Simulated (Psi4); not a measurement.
**AlBH6 (H2Al(BH4)) at wB97X-D/6-31G(d) (spherical functions, sweep point 5)**

Aim: the vertical electron affinity of AlBH6 (H2Al(BH4)) at wB97X-D/6-31G* (spherical functions, sweep point 5), from 2 runs. The job is set up through a Python script.

The results are computed with Psi4 1.11.

4 further runs of the same task are left out: 4 set aside as unsound or not needed.

**1. The system as given**

AlBH6: 8 atoms, total charge 0, spin state singlet. Geometry: a GFN2-xTB relaxation, a rough one for these elements and not checked as a minimum.

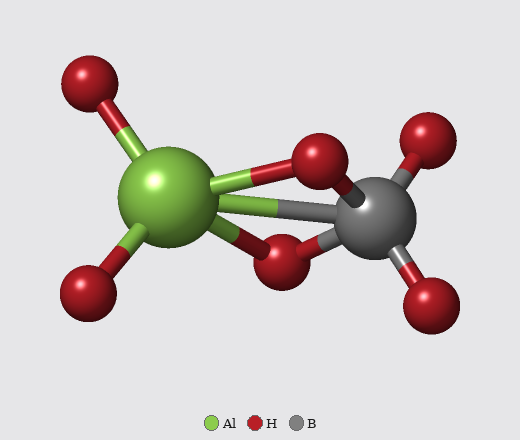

Viewed from a chosen angle; aluminium green, hydrogen red, boron grey.

**2. The energy at wB97X-D/6-31G(d) (spherical functions, sweep point 5)**

job.py

```python
import psi4

psi4.set_memory('1600 MB')
psi4.set_num_threads(1)
psi4.core.set_output_file('psi4.out', False)

mol = psi4.geometry("""
Al    -0.872330    -0.514150    -0.478720
H      0.096830     0.945450    -0.494590
B      0.854410     0.502140     0.466870
H      0.387400    -0.681460     0.733140
H     -0.754240    -1.432160    -1.724810
H     -2.325190    -0.376490     0.049730
H      0.669960     1.182470     1.410950
H      1.943150     0.374200     0.037420
symmetry c1
""")

psi4.set_options(dict(puream=True, scf_type='pk', dft_radial_points=75, dft_spherical_points=302))

E = psi4.energy("wb97x-d/6-31G*")
print(f'wb97x-d/6-31G* energy: {E:.10f} Eh')
for k, v in sorted(psi4.core.scalar_variables().items()):
    print(f'{k:45s} {v:18.10f}')
```

Command:

```bash
$ python job.py
```

psi4.out:

```text
=> Loading Basis Set <=

    Name: 6-31G*
    Role: ORBITAL
    Keyword: BASIS

   => WB97X-D: Empirical Dispersion <=

    Chai and Head-Gordon Dispersion Correction

        s6 =       1.000000

         ---------------------------------------------------------
                                   SCF
                              RKS Reference
                        1 Threads,   1525 MiB Core
         ---------------------------------------------------------

  ==> Geometry <==

    Molecular point group: c1
    Full point group: C1

    Geometry (in Angstrom), charge = 0, multiplicity = 1:

       Center              X                  Y                   Z               Mass
    ------------   -----------------  -----------------  -----------------  -----------------
         AL          -0.551871288099    -0.324943396070    -0.302399744981    26.981538530000
         H            0.417288711901     1.134656603930    -0.318269744981     1.007825032230
         B            1.174868711901     0.691346603930     0.643190255019    11.009305360000
         H            0.707858711901    -0.492253396070     0.909460255019     1.007825032230
         H           -0.433781288099    -1.242953396070    -1.548489744981     1.007825032230
         H           -2.004731288099    -0.187283396070     0.226050255019     1.007825032230
         H            0.990418711901     1.371676603930     1.587270255019     1.007825032230
         H            2.263608711901     0.563406603930     0.213740255019     1.007825032230

  Running in c1 symmetry.

  Rotational constants: A =      2.21100  B =      0.30390  C =      0.28658 [cm^-1]
  Rotational constants: A =  66284.20915  B =   9110.78569  C =   8591.51039 [MHz]
  Nuclear repulsion =   50.055727267243114

  Charge       = 0
  Multiplicity = 1
  Electrons    = 24
  Nalpha       = 12
  Nbeta        = 12

  ==> Algorithm <==

  SCF Algorithm Type is PK.
  DIIS enabled.
  MOM disabled.
  Fractional occupation disabled.
  Guess Type is SAD.
  Energy threshold   = 1.00e-06
  Density threshold  = 1.00e-06
  Integral threshold = 1.00e-12

  ==> Primary Basis <==

  Basis Set: 6-31G*
    Blend: 6-31G*
    Number of shells: 26
    Number of basis functions: 44
    Number of Cartesian functions: 46
    Spherical Harmonics?: true
    Max angular momentum: 2

  ==> DFT Potential <==

   => LibXC <=

    Version 7.1.2

   => Composite Functional: WB97X-D <=

    wB97X-D Hyb-GGA Exchange-Correlation Functional

    Deriv               =              1
    GGA                 =           TRUE
    Meta                =          FALSE

    Exchange Hybrid     =           TRUE
    MP2 Hybrid          =          FALSE

   => Exchange-Correlation Functionals <=

    1.0000   wB97X-D range-separated functional

   => Exact (HF) Exchange <=

    0.7780            HF,LR [omega = 0.2000]
    0.2220               HF

   => LibXC Density Thresholds  <==

    XC_HYB_GGA_XC_WB97X_D:  1.00E-14

   => Molecular Quadrature <=

    Radial Scheme          =       TREUTLER
    Pruning Scheme         =           NONE
    Nuclear Scheme         =       TREUTLER

    Blocking Scheme        =         OCTREE
    BS radius alpha        =              1
    Pruning alpha          =              1
    Radial Points          =             75
    Spherical Points       =            302
    Total Points           =         173627
    Total Blocks           =           1339
    Max Points             =            256
    Max Functions          =             44
    Weights Tolerance      =       1.00E-15

  ==> Integral Setup <==

  Using in-core PK algorithm.
   Calculation information:
      Number of atoms:                   8
      Number of AO shells:              26
      Number of primitives:             66
      Number of atomic orbitals:        46
      Number of basis functions:        44

      Integral cutoff                 1.00e-12
      Number of threads:                 1

  Performing in-core PK
  Using 1471635 doubles for integral storage.
  We computed 61075 shell quartets total.
  Whereas there are 61776 unique shell quartets.

  Computing range-separated integrals for PK
  We computed 61075 wK shell quartets total.
  Whereas there are 61776 wK unique shell quartets.

  ==> DiskJK: Disk-Based J/K Matrices <==

    J tasked:                  Yes
    K tasked:                  Yes
    wK tasked:                 Yes
    Omega:               2.000E-01
    Memory [MiB]:              934
    Schwarz Cutoff:          1E-12

  Cached 100.0% of DFT collocation blocks in 0.205 [GiB].

  Minimum eigenvalue in the overlap matrix is 1.1202195649E-02.
  Reciprocal condition number of the overlap matrix is 2.1327290740E-03.
    Using symmetric orthogonalization.

  ==> Pre-Iterations <==

  SCF Guess: Superposition of Atomic Densities via on-the-fly atomic UHF (no occupation information).

   -------------------------
    Irrep   Nso     Nmo
   -------------------------
     A         44      44
   -------------------------
    Total      44      44
   -------------------------

  ==> Iterations <==

                        Total Energy        Delta E     RMS |[F,P]|

   @RKS iter SAD:  -270.13856522575190   -2.70139e+02   0.00000e+00
   @RKS iter   1:  -270.79473927264235   -6.56174e-01   5.13276e-03 ADIIS/DIIS
   @RKS iter   2:  -270.82236427288080   -2.76250e-02   2.61686e-03 ADIIS/DIIS
   @RKS iter   3:  -270.83120801864487   -8.84375e-03   1.89548e-04 ADIIS/DIIS
   @RKS iter   4:  -270.83131316366126   -1.05145e-04   4.69456e-05 DIIS
   @RKS iter   5:  -270.83132021091239   -7.04725e-06   4.47652e-06 DIIS
   @RKS iter   6:  -270.83132028314202   -7.22296e-08   1.15131e-06 DIIS
   @RKS iter   7:  -270.83132028675504   -3.61302e-09   1.89372e-07 DIIS
  Energy and wave function converged.

  ==> Post-Iterations <==

   Electrons on quadrature grid:
      Ntotal   =   24.0000027703 ; deviation = 2.770e-06

    Orbital Energies [Eh]
    ---------------------

    Doubly Occupied:

       1A    -56.205871     2A     -6.838566     3A     -4.272399
       4A     -2.814683     5A     -2.809890     6A     -2.807641
       7A     -0.691182     8A     -0.507453     9A     -0.469177
      10A     -0.434525    11A     -0.434191    12A     -0.388933

    Virtual:

      13A      0.019195    14A      0.086444    15A      0.124831
      16A      0.125357    17A      0.175355    18A      0.178106
      19A      0.196614    20A      0.205850    21A      0.296874
      22A      0.300359    23A      0.346725    24A      0.359178
      25A      0.479323    26A      0.520069    27A      0.523388
      28A      0.585478    29A      0.647812    30A      0.667923
      31A      0.691172    32A      0.708013    33A      0.858305
      34A      0.974284    35A      0.974432    36A      1.034831
      37A      1.119288    38A      1.163505    39A      1.256565
      40A      1.317634    41A      1.650878    42A      1.773032
      43A      1.896235    44A      1.928158

    Final Occupation by Irrep:
              A
    DOCC [    12 ]
    NA   [    12 ]
    NB   [    12 ]

  @RKS Final Energy:  -270.83132028675504

   => Energetics <=

    Nuclear Repulsion Energy =             50.0557272672431139
    One-Electron Energy =                -472.4495965387766319
    Two-Electron Energy =                 169.1245888327966611
    DFT Exchange-Correlation Energy =     -17.5597242095933304
    Empirical Dispersion Energy =          -0.0023156384248607
    VV10 Nonlocal Energy =                  0.0000000000000000
    Total Energy =                       -270.8313202867550444

Computation Completed

Properties will be evaluated at   0.000000,   0.000000,   0.000000 [a0]

Properties computed using the SCF density matrix

 Multipole Moments:

 ------------------------------------------------------------------------------------
     Multipole            Electronic (a.u.)      Nuclear  (a.u.)        Total (a.u.)
 ------------------------------------------------------------------------------------

 L = 1.  Multiply by 2.5417464519 to convert [e a0] to [Debye]
 Dipole X            :         -1.4016843            1.2107080           -0.1909763
 Dipole Y            :         -0.8335761            0.7175640           -0.1160121
 Dipole Z            :         -0.7814699            0.6699384           -0.1115315
 Magnitude           :                                                    0.2497399

 ------------------------------------------------------------------------------------

	total time  =          2 seconds =       0.03 minutes
```

On the terminal:

```text
wb97x-d/6-31G* energy: -270.8313202868 Eh
CURRENT ENERGY                                   -270.8313202868
CURRENT REFERENCE ENERGY                         -270.8313202868
DD SOLVATION ENERGY                                 0.0000000000
DFT FUNCTIONAL TOTAL ENERGY                      -270.8290046483
DFT TOTAL ENERGY                                 -270.8313202868
DFT VV10 ENERGY                                     0.0000000000
DFT XC ENERGY                                     -17.5597242096
DISPERSION CORRECTION ENERGY                       -0.0023156384
GRID ELECTRONS ALPHA                               12.0000013852
GRID ELECTRONS BETA                                12.0000013852
GRID ELECTRONS TOTAL                               24.0000027703
NUCLEAR REPULSION ENERGY                           50.0557272672
ONE-ELECTRON ENERGY                              -472.4495965388
PCM POLARIZATION ENERGY                             0.0000000000
PE ENERGY                                           0.0000000000
SCF ITERATION ENERGY                             -270.8313202868
SCF ITERATIONS                                      7.0000000000
SCF TOTAL ENERGY                                 -270.8313202868
TWO-ELECTRON ENERGY                               169.1245888328
WB97X-D DISPERSION CORRECTION ENERGY               -0.0023156384
XC GRID RADIAL POINTS                              75.0000000000
XC GRID SPHERICAL POINTS                          302.0000000000
XC GRID TOTAL POINTS                           173627.0000000000
```

Run time: 2.6 s. Hardware: 1 thread of AMD EPYC 9B45 (Zen 5), shared host; peak memory 0.43 GiB.

(Part 1 of 2 ends here.)
